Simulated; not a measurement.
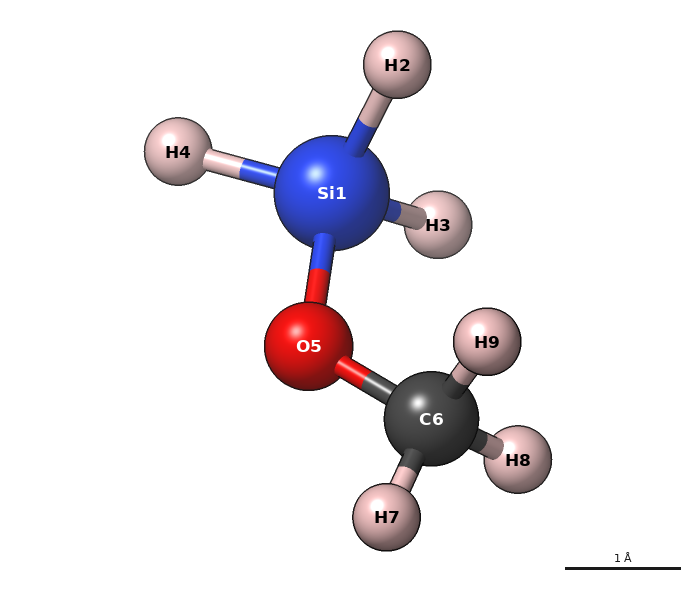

The view is orthographic, and the bar gives the scale. The geometry was computed by an optimisation with PBE0-D4/def2-TZVP.

Reconstruct the coordinates (Å) as seen: x to the right, y up, z towards the viewer, origin at the mean of the atomic positions.

```xyz
9
CH6OSi
Si  -0.48   0.95  -0.78
H    0.10   2.07   0.02
H    0.45   0.67  -1.91
H   -1.82   1.31  -1.29
O   -0.68  -0.39   0.15
C    0.39  -1.02   0.81
H    0.00  -1.88   1.36
H    1.15  -1.38   0.10
H    0.88  -0.35   1.53
```

Time and hardware: the PBE0-D4/def2-TZVP relaxation behind this (9 atoms in its input) took 8.5 s on 4 threads of Arm Neoverse V2. The host was shared, so the time is rough. The program was a development build.
